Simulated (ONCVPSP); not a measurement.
# Mn: pseudopotential generation

- system: manganese (Mn, Z = 25), core [Ar], reference valence 3d5 4s1 4p1, valence charge 7.
- method: ONCV potential, PBE, scalar-relativistic, made with ONCVPSP 4.0.1

Input:
```
# ATOM AND REFERENCE CONFIGURATION
# atsym  z   nc   nv     iexc    psfile
  Mn 25.00    5    3        4      upf
#
#   n    l    f
    1    0    2.00
    2    0    2.00
    2    1    6.00
    3    0    2.00
    3    1    6.00
    3    2    5.00
    4    0    1.00
    4    1    1.00
#
# PSEUDOPOTENTIAL AND OPTIMIZATION
# lmax
    2
#
#   l,   rc,      ep,       ncon, nbas, qcut
    0    2.25    0.00    3    6    1.40
    1    2.65    0.00    3    6    3.40
    2    1.30    0.00    4    9   12.20
#
# LOCAL POTENTIAL
# lloc, lpopt,  rc(5),   dvloc0
    4    5    1.00    0.00
#
# VANDERBILT-KLEINMAN-BYLANDER PROJECTORs
# l, nproj, debl
    0    3    0.90
    1    2    3.70
    2    1    3.50
#
# MODEL CORE CHARGE
# icmod, fcfact, rcfact
    3    4.50    1.30
#
# LOG DERIVATIVE ANALYSIS
# epsh1, epsh2, depsh
   -2.00    5.00    0.02
#
# OUTPUT GRID
# rlmax, drl
    6.00    0.01
#
# TEST CONFIGURATIONS
# ncnf
    4
# nvcnf
#   n    l    f
    3
    3    2    5.00
    4    0    2.00
    4    1    0.00
#
    3
    3    2    5.00
    4    0    1.00
    4    1    0.00
#
    3
    3    2    5.00
    4    0    0.00
    4    1    0.00
#
    3
    3    2    6.00
    4    0    1.00
    4    1    0.00
#
```

Command:
```bash
oncvpsp.x < Mn.dat > Mn.out
```

Log (extracts):
```
ONCVPSP  (Optimized Norm-Conservinng Vanderbilt PSeudopotential)
scalar-relativistic version 4.0.1

#   n    l    f        energy (Ha)
    1    0    2.00    -2.3634175E+02
    2    0    2.00    -2.7396502E+01
    2    1    6.00    -2.3216103E+01
    3    0    2.00    -3.2158033E+00
    3    1    6.00    -2.0662009E+00
    3    2    5.00    -3.0628458E-01
    4    0    1.00    -2.2393480E-01
    4    1    1.00    -7.7853657E-02

Reference configufation results
  iterations    33
  all-electron total energy (Ha)   -1.15815400D+03

Begin loop to  construct optimized pseudo wave functions
and semi-local pseudopoentials for all angular momenta

   Wellstate for l =  0  n =  5
     eigenvalue =   0.6761
     asymptotic potential =   1.1761
     half-point radius =  4.3255

   Wellstate for l =  0  n =  6
     eigenvalue =   1.5761
     asymptotic potential =   2.0761
     half-point radius =  4.7394

Calculating optimized projector #   1

 for l=   0

    Fraction of norm inside rc  0.272826
    Optimizing pswf for qcut=   1.41 a_B^-1,  ecut=   0.99 Ha
    Residual kinetic energy error=  2.45D-02 Ha

    Energy error per electron        Cutoff
         Ha          eV             Ha
         0.01000     0.27211        2.17
         0.00100     0.02721       14.55
         0.00010     0.00272       24.29
         0.00001     0.00027       48.93

Calculating optimized projector #   2

 for l=   0

    Fraction of norm inside rc  0.236244
    Optimizing pswf for qcut=   1.41 a_B^-1,  ecut=   0.99 Ha
    Residual kinetic energy error=  1.06D-01 Ha

    Energy error per electron        Cutoff
         Ha          eV             Ha
         0.01000     0.27211        4.15
         0.00100     0.02721       15.55
         0.00010     0.00272       33.87
         0.00001     0.00027       69.75

Calculating optimized projector #   3

 for l=   0

    Fraction of norm inside rc  0.133208
    Optimizing pswf for qcut=   1.41 a_B^-1,  ecut=   0.99 Ha
    Residual kinetic energy error=  4.68D-01 Ha

    Energy error per electron        Cutoff
         Ha          eV             Ha
         0.01000     0.27211        6.27
         0.00100     0.02721       16.23
         0.00010     0.00272       28.75
         0.00001     0.00027       51.29

   Wellstate for l =  1  n =  7
     eigenvalue =   3.6221
     asymptotic potential =   4.1221
     half-point radius =  4.4490

Calculating optimized projector #   1

 for l=   1

    Fraction of norm inside rc  0.179748
    Optimizing pswf for qcut=   3.41 a_B^-1,  ecut=   5.80 Ha
    Residual kinetic energy error=  7.11D-06 Ha

    Energy error per electron        Cutoff
         Ha          eV             Ha
         0.01000     0.27211        0.69
         0.00100     0.02721        2.22
         0.00010     0.00272        4.31
         0.00001     0.00027        5.68

Calculating optimized projector #   2

 for l=   1

    Fraction of norm inside rc  0.186625
    Optimizing pswf for qcut=   3.41 a_B^-1,  ecut=   5.80 Ha
    Residual kinetic energy error=  5.75D-02 Ha

    Energy error per electron        Cutoff
         Ha          eV             Ha
         0.01000     0.27211       10.47
         0.00100     0.02721       21.34
         0.00010     0.00272       33.83
         0.00001     0.00027       68.69

Calculating optimized projector #   1

 for l=   2

    Fraction of norm inside rc  0.657097
    Optimizing pswf for qcut=  12.21 a_B^-1,  ecut=  74.57 Ha
    Residual kinetic energy error=  1.45D-06 Ha

    Energy error per electron        Cutoff
         Ha          eV             Ha
         0.01000     0.27211       46.31
         0.00100     0.02721       55.92
         0.00010     0.00272       63.53
         0.00001     0.00027       69.26

Construct Vanderbilt / Kleinmman-Bylander projectors

B matrix Hermiticity error, ll=   0
   1   2    3.5482E-05
   1   3   -6.6158E-05
   2   3    4.0484E-05

  Orthonormal projector coefficients  1.0810E+02  7.1842E+00  9.5465E-01

B matrix Hermiticity error, ll=   1
   1   2    4.9153E-05

  Orthonormal projector coefficients  6.0642E+00  6.1799E-01

Model core correction analysis
  based on d2Exc/dn_idn_j

d2excae - all-electron derivatives

   -2.549169D-02   -8.134114D-03   -3.590726D-03
   -8.132301D-03   -3.244393D-02   -2.499999D-02
   -3.588825D-03   -2.499240D-02   -2.885213D-02

d2excps - pseudofunction derivatives with no core correction

   -5.280352D-02   -9.971893D-03   -3.868931D-03
   -9.968351D-03   -3.417828D-02   -2.581294D-02
   -3.866839D-03   -2.580772D-02   -2.922392D-02

rms 2nd derivative error    9.173097E-03

rmatch, rhocmatch    1.4173    1.1741

Teter function model core charge with specified parameters

d2excps - pseudofunction derivatives with core correction

   -4.150767D-02   -8.910388D-03   -3.664079D-03
   -8.908799D-03   -3.267470D-02   -2.521768D-02
   -3.662248D-03   -2.520906D-02   -2.896000D-02

rms 2nd derivative error    5.352957E-03

Pseudoatom total energy  -14.614594

Diagnostic tests using Vanderbilt-Kleinman-Bylander pseudopotentials
  1 or more projectors used as specified by nproj input data

   l    rcore       rmatch      e in        delta e   norm test  slope test

   0   2.2599691   2.3285866  -0.2239348   0.0000465   1.0000568   0.9981294
   0   2.2599691   2.3285866   0.6760652   0.0001594   1.0001687   1.0001687
   0   2.2599691   2.3285866   1.5760652  -0.0000153   1.0002445   1.0002445

   1   2.6561217   2.7367673  -0.0778537   0.0000016   1.0000158   0.9999630
   1   2.6561217   2.7367673   3.6221463   0.0003085   1.0001083   1.0001083

   2   1.3034317   1.3430067  -0.3062846  -0.0000016   1.0000003   1.0000073

 Testing for bound ghosts
   n   l    E NL Schr. Eq   E Basis Diag.   E Cutoff

       0                       -0.304849     36.46  WARNING - GHOST(-)
   1   0       -0.223888       -0.217937     36.46

   2   1       -0.077852       -0.066188     21.58

   3   2       -0.306286       -0.298110    202.65

 Testing for highly-localized positive-energy ghosts
       l    <radius>/rc     E Basis Diag.   E Cutoff

       0        0.348146       19.061903     36.46  WARNING - GHOST(+)

       0        0.563071      116.852310     36.46  WARNING - GHOST(+)

       1        0.385532        2.956056     21.58  WARNING - GHOST(+)

Test configuration 0

   n   l     f        eae           eps        diff
   1   0  2.0000 -236.34174798
   2   0  2.0000  -27.39650194
   2   1  6.0000  -23.21610281
   3   0  2.0000   -3.21580334
   3   1  6.0000   -2.06620089
   3   2  5.0000   -0.30628458   -0.30628614   -1.55D-06
   4   0  1.0000   -0.22393480   -0.22388830    4.65D-05
   4   1  1.0000   -0.07785366   -0.07785207    1.59D-06

    Total energies and differences
      AE_ref= -1.15815400D+03  AE_tst= -1.15815400D+03  dif=  0.00D+00
      PS_ref= -1.46145942D+01  PS_tst= -1.46145942D+01  dif=  2.66D-14
      PSP excitation error= -2.66D-14

Test configuration 1

   n   l     f        eae           eps        diff
   1   0  2.0000 -236.28156533
   2   0  2.0000  -27.33959878
   2   1  6.0000  -23.15901013
   3   0  2.0000   -3.15601129
   3   1  6.0000   -2.00626481
   3   2  5.0000   -0.24883309   -0.24804237    7.91D-04
   4   0  2.0000   -0.18768735   -0.18766435    2.30D-05

    Total energies and differences
      AE_ref= -1.15815400D+03  AE_tst= -1.15829576D+03  dif= -1.42D-01
      PS_ref= -1.46145942D+01  PS_tst= -1.47563004D+01  dif= -1.42D-01
      PSP excitation error= -5.77D-05

Test configuration 2

   n   l     f        eae           eps        diff
   1   0  2.0000 -236.58646210
   2   0  2.0000  -27.63769634
   2   1  6.0000  -23.45768062
   3   0  2.0000   -3.45823770
   3   1  6.0000   -2.30896586
   3   2  5.0000   -0.54785911   -0.54581714    2.04D-03
   4   0  1.0000   -0.43650685   -0.43651010   -3.25D-06

    Total energies and differences
      AE_ref= -1.15815400D+03  AE_tst= -1.15798646D+03  dif=  1.68D-01
      PS_ref= -1.46145942D+01  PS_tst= -1.44469776D+01  dif=  1.68D-01
      PSP excitation error= -8.40D-05

Test configuration 3

   n   l     f        eae           eps        diff
   1   0  2.0000 -236.94529016
   2   0  2.0000  -27.98656573
   2   1  6.0000  -23.80738106
   3   0  2.0000   -3.81096504
   3   1  6.0000   -2.66172490
   3   2  5.0000   -0.89366356   -0.89091839    2.75D-03

    Total energies and differences
      AE_ref= -1.15815400D+03  AE_tst= -1.15741322D+03  dif=  7.41D-01
      PS_ref= -1.46145942D+01  PS_tst= -1.38735877D+01  dif=  7.41D-01
      PSP excitation error= -2.30D-04

Test configuration 4

psatom: WARNING lschvkbb convergence error n,l,iter=   1   0  36
ea(ii),et,emin,emax -1.778972E-01 -1.873866E-01 -1.873866E-01 -1.873866E-01
run_config: WARNING for fully non-local PS atom, stg. 1
 WARNING no output for configuration 5
```

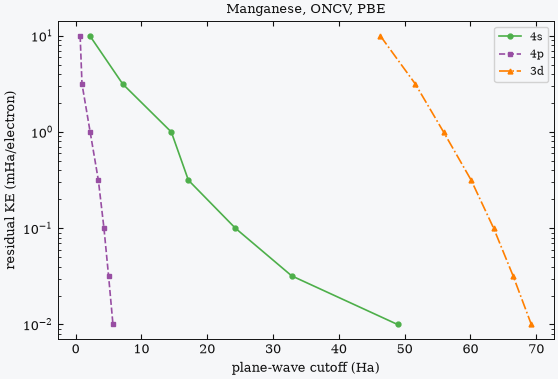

**Figure 1.** Residual kinetic energy of the pseudo-waves (the first of each channel, and further valence shells) beyond the plane-wave cutoff, as the generator prints it.

- Hardest wave at 1 mHa per electron: 3d, with rc = 1.30 bohr and qcut = 12.2 1/bohr. The optimisation minimises, but can't always remove, the kinetic energy above qcut²/2 = 74.4 Ha, and a larger rc would as a rule soften the wave at some cost in transferability.
- Cutoffs for the occupied states: 56 Ha for 1 mHa and 64 Ha for 0.1 mHa per electron. The first is set by 3d.
- Cutoffs for 1 mHa per electron: 3d: 56 Ha; 4s: 15 Ha; 4p: 2.2 Ha. The potential isn't sound: its ghost test gives GHOST(-) flagged for s at -8.3 eV; GHOST(+) flagged for p at 80.4 eV (flags above 300 eV left out).

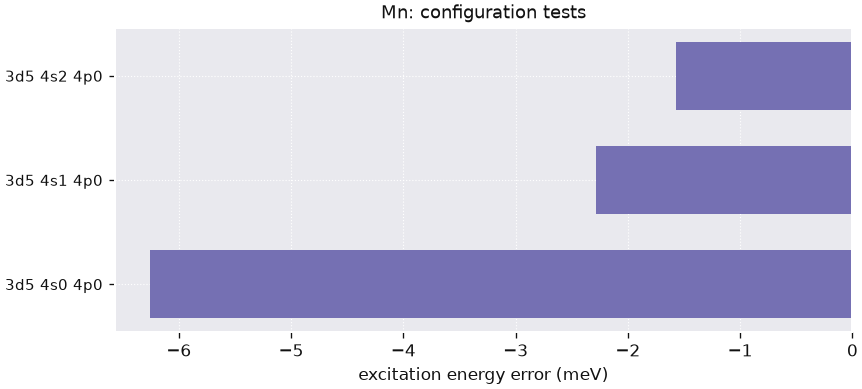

**Figure 2.** Errors, all-electron minus pseudo, of the energies of valence configurations relative to the unpolarised reference 3d5 4s1 4p1. Not all tests gave a result: 1 of 4 tests not solved.

- Worst configuration: 3d5 4s0 4p0 (charge +2): the error is -6.3 meV on an all-electron energy of +20.16 eV relative to the reference, or 0.031 %.
- Configurations within 10 meV and within 50 meV: 3 and 3 of 3.
- Errors in meV: 3d5 4s2 4p0: -1.6; 3d5 4s1 4p0: -2.3; 3d5 4s0 4p0: -6.3.

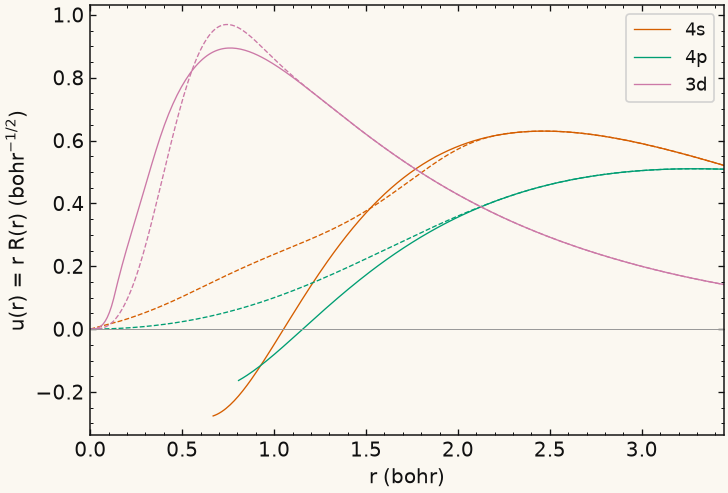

**Figure 3.** Pseudo-waves (dashed) against the all-electron radial functions (solid). The innermost oscillations of some all-electron curves aren't drawn. Reference configuration 3d5 4s1 4p1.

- Matching radii: 4s at 2.25 bohr; 4p at 2.65 bohr; 3d at 1.30 bohr. The curves merge smoothly, so the plot gives these only roughly.
- Nodes of the pseudo-waves: 4s has no node; 4p has no node; 3d has no node.

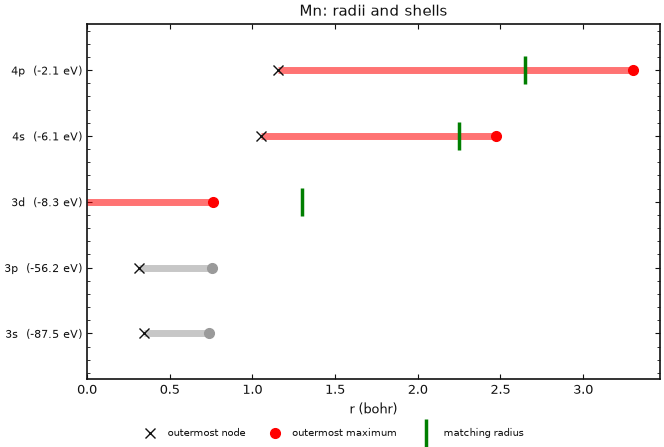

**Figure 4.** Outer shells of the all-electron reference atom: each bar runs from the outermost node (or the nucleus) to the outermost maximum of u(r); the tick is the radius chosen for the pseudo-wave. Shells without a tick have no pseudo-wave of their own. Levels, nodes and maxima are from ld1.x, scalar-relativistic.

- Radii against the shells: 3d: 1.30 bohr, outside the maximum; 4s: 2.25 bohr, between node and maximum; 4p: 2.65 bohr, between node and maximum.

Results in brief:

- outcome: generated, with a ghost state
- cutoffs needed: 56 Ha and 64 Ha (the cutoffs at which the residual kinetic energy of the hardest occupied pseudo-wave falls to 1 and 0.1 mHa per electron)
- ghost test: GHOST(-) flagged for s at -8.3 eV; GHOST(+) flagged for p at 80.4 eV (flags above 300 eV left out)
- configuration tests: 1 of 4 tests not solved
- rms error of d²Exc/dni dnj: 9.17 mHa without and 5.35 mHa with the model core
- largest excitation error among the tests solved: -6.3 meV (all-electron minus pseudo) for 3d5 4s0 4p0
- clearest signs, in the scattering phases, of states that the all-electron atom lacks: p near 3.0 Ha
- range over which the phases arctan(r R′/R) at the test radius agree within 0.05 rad (a looser test near the poles than one of phase shifts): p: up to about 1.7 Ha; d: up to about 2.5 Ha; s: not judged, the stored energies step over a narrow level; f: not judged, local potential alone
- hardware: 1 CPU thread, shared host
- wall time: 4.8 s

Notes:

The potential has a bound ghost state, so it can't be used as it stands. Warnings of the program, in the generation or the tests: psatom: WARNING lschvkbb convergence error n,l,iter= 1 0 36.
